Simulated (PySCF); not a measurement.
## Electronic structure of C3H9ClSSi2 in real space

The calculation's input:

```
{"job": {"kind": "nmr", "xc": "PBE0", "basis": "pcSseg-1"}, "charge": 0, "multiplicity": 1}
C     -2.776706     0.497135     1.406856
C     -2.308444    -0.220214     0.397653
Si    -0.807850     0.241035    -0.638082
C      0.429297    -1.203874    -0.490310
S      1.927631    -0.967193    -1.520280
Si     3.051651     0.495473    -0.441669
Cl     2.821073     0.244117     1.544429
H     -2.308568     1.419433     1.709944
H     -3.644551     0.203096     1.977726
H     -2.826262    -1.137084     0.139908
H     -1.162536     0.400147    -2.051612
H     -0.179756     1.464348    -0.124689
H      0.759676    -1.372263     0.532784
H     -0.002242    -2.132356    -0.858522
H      2.592756     1.837288    -0.772084
H      4.427232     0.239856    -0.823464
```

Launched as:

```sh
OMP_NUM_THREADS=1 python probes_run.py task.json out
```

Geometry: GFN2-xTB.

The calculation used PBE0/pcSseg-1, SCF density, gas phase, non-relativistic in PySCF 2.14.0.

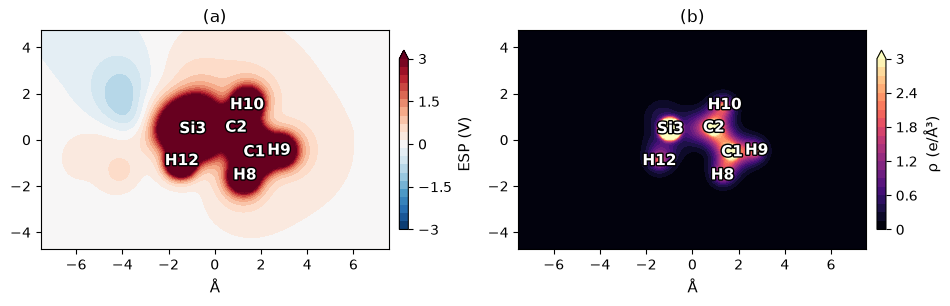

Figure 1. (a) electrostatic potential; (b) total electron density on the plane of atoms C2, C1 and H8.

What does the map show?

The section cuts through C, Si and H sites.
C–C (1.32 Å): the density is about 2.3 e/Å³ at the midpoint.
C–Si (1.88 Å): ρ is about 0.94 e/Å³ halfway.
C–H (1.08 Å): ρ at the midpoint is about 2 e/Å³.
Si–H (1.47 Å): ρ at the midpoint is about 0.81 e/Å³.
In this plane, outside the dense part of the molecule, the potential is most negative (−1.0 V) near S5, which lies off the plane.

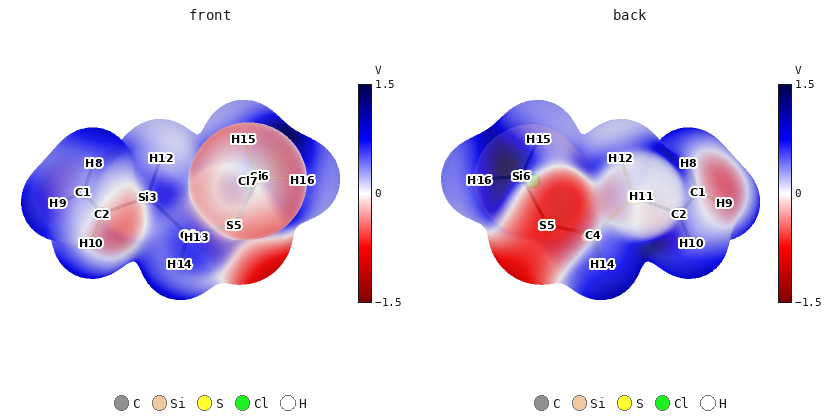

Figure 2. The electrostatic potential painted on the density surface at 0.002 e/bohr³, seen from the front and from behind; red is negative and blue positive.

Which sites attract a positive test charge, and which a negative one?

A positive charge is drawn to the negative regions and a negative charge to the positive ones. The most negative region (about −0.9 V) lies over S5, the most positive (about +1.4 V) over Si6.

How polar is the molecule by this calculation?

Its dipole moment is 1.30 D.

Run time: the PBE0/pcSseg-1 NMR shielding run behind this (16 atoms in its input) took 41 s of wall time on one thread of Arm Neoverse V2, with a peak memory of 0.85 GiB. The host was shared with other jobs.
